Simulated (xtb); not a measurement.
# Energy and gradient calculation, with input and output: CH₅BClGaO

CH₅BClGaO, multiplicity 3, SMILES CO[B](Cl)[GaH2], computed with GFN0-xTB (xtb 6.7.1).

The geometry is that of the parent species in another charge or spin state. The geometry comes from this level: GFN2-xTB.

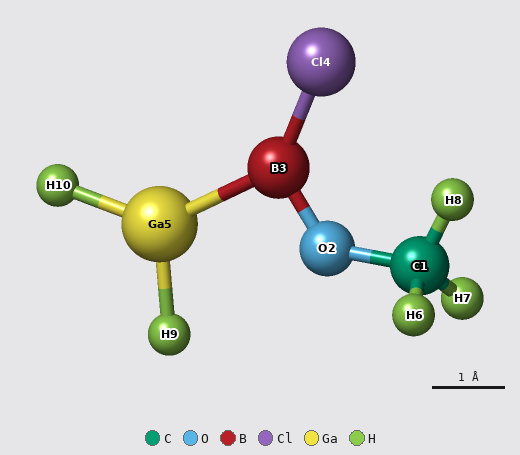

Figure 1. The structure (ball-and-stick view, seen at a tilt; atoms are numbered from 1 in the order of the input). Sticks mark near contacts.

**Input (in.coord)**
```
$coord angs
    -0.4131200    -1.5908100     0.6703400  C
    -0.0939400    -0.2595400     0.2903400  O
     0.1861700     0.2151800    -0.9193100  B
     0.2128500    -0.7565700    -2.3408100  Cl
     0.4702800     2.1801400    -0.3008400  Ga
     0.3763000    -1.9606600     1.3261900  H
    -1.3566800    -1.5720900     1.2163300  H
    -0.4981800    -2.2308700    -0.2096900  H
     0.2573700     2.3944700     1.2636200  H
     0.8589400     3.5807500    -0.9961700  H
$end
```

**File xtb.inp**
```
$chrg 0
$spin 2
$end
```

Launched with:
```bash
xtb in.coord -I xtb.inp --json --grad --gfn0 > in.out
```

**Log**
```
* xtb version 6.7.1
   ID    Z sym.   atoms
    1    6 C      1
    2    8 O      2
    3    5 B      3
    4   17 Cl     4
    5   31 Ga     5
    6    1 H      6-10

           -------------------------------------------------
          |                Calculation Setup                |
           -------------------------------------------------

          program call               : xtb in.coord -I xtb.inp --json --grad --gfn0
          coordinate file            : in.coord
          omp threads                :                     1

########################################################################
[WARNING] Please study the warnings concerning your input carefully
-1- prog_main_parseArguments: The use of '--gfn0' is discouraged, please use '--gfn 0' next time
########################################################################

           -------------------------------------------------
          |                 G F N 0 - x T B                 |
           -------------------------------------------------

      * Hamiltonian:
        H0-scaling (s, p, d)           2.000000    2.486800    2.270000
        zeta-weighting                 1.000000
      * Dispersion:
        s8                             2.850000
        a1                             0.800000
        a2                             4.600000
        s9                             0.000000
      * Repulsion:
        kExp                           1.500000
        rExp                           1.000000
      * Coulomb:
        alpha                          0.000000
        third order                    atomic
        anisotropic                    false
      * Polar bond correction:
        rad-shift                      0.053700
        strength                      -0.012900
        en-exp                         3.484700
        en-scale                       0.509700

          ...................................................
          :                      SETUP                      :
          :.................................................:
          :  # basis functions                  42          :
          :  # atomic orbitals                  40          :
          :  # shells                           22          :
          :  # electrons                        28          :
          :  electronic temp.          300.0000000     K    :
          :  accuracy                    1.0000000          :
          :  -> integral cutoff          0.2500000E+02      :
          :  -> integral neglect         0.1000000E-07      :
          ...................................................
  Checking positiv definite overlap ...  done.

         #    Occupation            Energy/Eh            Energy/eV
      -------------------------------------------------------------
         1        2.0000           -0.9710959             -26.4249
       ...           ...                  ...                  ...
         9        2.0000           -0.4781850             -13.0121
        10        2.0000           -0.4620433             -12.5728
        11        2.0000           -0.4585039             -12.4765
        12        2.0000           -0.4342960             -11.8178
        13        2.0000           -0.4272628             -11.6264
        14        1.0000           -0.3658909              -9.9564
        15        1.0000           -0.2331070              -6.3432 (HOMO)
        16        0.0000           -0.2055806              -5.5941 (LUMO)
        17                         -0.1463069              -3.9812
        18                         -0.1400094              -3.8099
        19                         -0.1317244              -3.5844
        20                         -0.1143042              -3.1104
       ...                                ...                  ...
        40                          1.6184861              44.0412
      -------------------------------------------------------------
                  HL-Gap            0.0275263 Eh            0.7490 eV
             Fermi-level            0.0000000 Eh            0.0000 eV

 EHT (total)                   0 d,  0 h,  0 min,  0.003 sec
 EHT setup                      ...        0 min,  0.000 sec (  1.852%)
 Coordination number            ...        0 min,  0.000 sec (  0.708%)
 EEQ model density              ...        0 min,  0.000 sec (  1.058%)
 D4 Dispersion                  ...        0 min,  0.000 sec (  3.315%)
 Integral evaluation            ...        0 min,  0.001 sec ( 27.733%)
 Cholesky factorization         ...        0 min,  0.000 sec (  1.465%)
 Zeroth order Hamiltonian       ...        0 min,  0.000 sec ( 14.262%)
 Gradient calculation           ...        0 min,  0.002 sec ( 44.212%)

         :::::::::::::::::::::::::::::::::::::::::::::::::::::
         ::                     SUMMARY                     ::
         :::::::::::::::::::::::::::::::::::::::::::::::::::::
         :: total energy             -14.888924310988 Eh    ::
         :: gradient norm              0.077299460448 Eh/a0 ::
         :: HOMO-LUMO gap              0.749029307700 eV    ::
         ::.................................................::
         :: H0 energy                -14.912339149251 Eh    ::
         :: repulsion energy           0.101750386494 Eh    ::
         :: electrostat energy        -0.056888871433 Eh    ::
         :: -> Gsolv                   0.000000000000 Eh    ::
         ::    -> Gsasa                0.000000000000 Eh    ::
         ::    -> Gshift               0.000000000000 Eh    ::
         :: dispersion energy         -0.002638632762 Eh    ::
         :: short-range corr.         -0.018808044037 Eh    ::
         :: add. restraining           0.000000000000 Eh    ::
         :: total charge               0.000000000000 e     ::
         :::::::::::::::::::::::::::::::::::::::::::::::::::::

           -------------------------------------------------
          |                Property Printout                |
           -------------------------------------------------

    * Orbital Energies and Occupations

         #    Occupation            Energy/Eh            Energy/eV
      -------------------------------------------------------------
         1        2.0000           -0.9710959             -26.4249
       ...           ...                  ...                  ...
         3        2.0000           -0.6196069             -16.8604
         4        2.0000           -0.5492775             -14.9466
         5        2.0000           -0.5405574             -14.7093
         6        2.0000           -0.5294952             -14.4083
         7        2.0000           -0.5113097             -13.9134
         8        2.0000           -0.5005384             -13.6203
         9        2.0000           -0.4781850             -13.0121
        10        2.0000           -0.4620433             -12.5728
        11        2.0000           -0.4585039             -12.4765
        12        2.0000           -0.4342960             -11.8178
        13        2.0000           -0.4272628             -11.6264
        14        1.0000           -0.3658909              -9.9564
        15        1.0000           -0.2331070              -6.3432 (HOMO)
        16        0.0000           -0.2055806              -5.5941 (LUMO)
        17                         -0.1463069              -3.9812
        18                         -0.1400094              -3.8099
        19                         -0.1317244              -3.5844
        20                         -0.1143042              -3.1104
        21                         -0.0902760              -2.4565
        22                         -0.0893662              -2.4318
        23                         -0.0872072              -2.3730
        24                         -0.0747437              -2.0339
        25                         -0.0637221              -1.7340
        26                         -0.0586278              -1.5953
       ...                                ...                  ...
        40                          1.6184861              44.0412
      -------------------------------------------------------------
                  HL-Gap            0.0275263 Eh            0.7490 eV
             Fermi-level            0.0000000 Eh            0.0000 eV

     #   Z          covCN         q      C6AA      α(0)
     1   6          3.630    -0.093    25.312     7.321
     2   8          1.746    -0.333    19.419     5.963
     3   5          2.537     0.033    37.006    10.140
     4  17          0.829    -0.250   104.981    15.662
     5  31          2.799     0.497   240.703    33.975
     6   1          0.924     0.083     1.952     2.185
     7   1          0.924     0.081     1.967     2.193
     8   1          0.924     0.110     1.693     2.035
     9   1          0.892    -0.053     4.166     3.194
    10   1          0.884    -0.075     4.775     3.420

 Mol. C6AA /au·bohr⁶  :       2406.104934
 Mol. C8AA /au·bohr⁸  :     116079.221798
 Mol. α(0) /au        :         86.087357

Wiberg/Mayer (AO) data.
largest (>0.10) Wiberg bond orders for each atom

 ---------------------------------------------------------------------------
     #   Z sym  total        # sym  WBO       # sym  WBO       # sym  WBO
 ---------------------------------------------------------------------------
     1   6      3.935 --     7      0.981     6      0.980     8      0.976
                             2      0.936
     2   8      2.210 --     3      1.067     1      0.936     5      0.115
     3   5      2.903 --     2      1.067     4      0.980     5      0.774
     4  17      1.142 --     3      0.980
     5  31      2.657 --    10      0.828     9      0.824     3      0.774
                             2      0.115
     6   1      1.000 --     1      0.980
     7   1      1.001 --     1      0.981
     8   1      0.993 --     1      0.976
     9   1      0.861 --     5      0.824
    10   1      0.864 --     5      0.828
 ---------------------------------------------------------------------------

Topologies differ in total number of bonds
Writing topology from bond orders to xtbtopo.mol

 dipole moment from electron density (au)
     X       Y       Z
  -0.0957  -0.6011  -0.0649  total (Debye):    1.556

           -------------------------------------------------
          | TOTAL ENERGY              -14.888924310988 Eh   |
          | GRADIENT NORM               0.077299460448 Eh/α |
          | HOMO-LUMO GAP               0.749029307700 eV   |
           -------------------------------------------------

------------------------------------------------------------------------
------------------------------------------------------------------------
 total:
 *  cpu-time:     0 d,  0 h,  0 min,  0.015 sec
 * ratio c/w:     1.000 speedup
 SCF:
 *  cpu-time:     0 d,  0 h,  0 min,  0.004 sec
 * ratio c/w:     1.000 speedup
```

**Standard error**
```
normal termination of xtb
```

**Summary**

| quantity | value |
| --- | --- |
| outcome | converged |
| electrons treated | 28 |
| total energy | −14.888924 hartree |
| dispersion energy | −0.002639 hartree |
| basis functions | 42 |
| largest force | 3.260 eV/Å |
| dipole moment | 1.56 D |
| hardware | 1 thread of Arm Neoverse N1, 98 GiB of memory available, shared host |
| peak memory | 0.07 GiB |
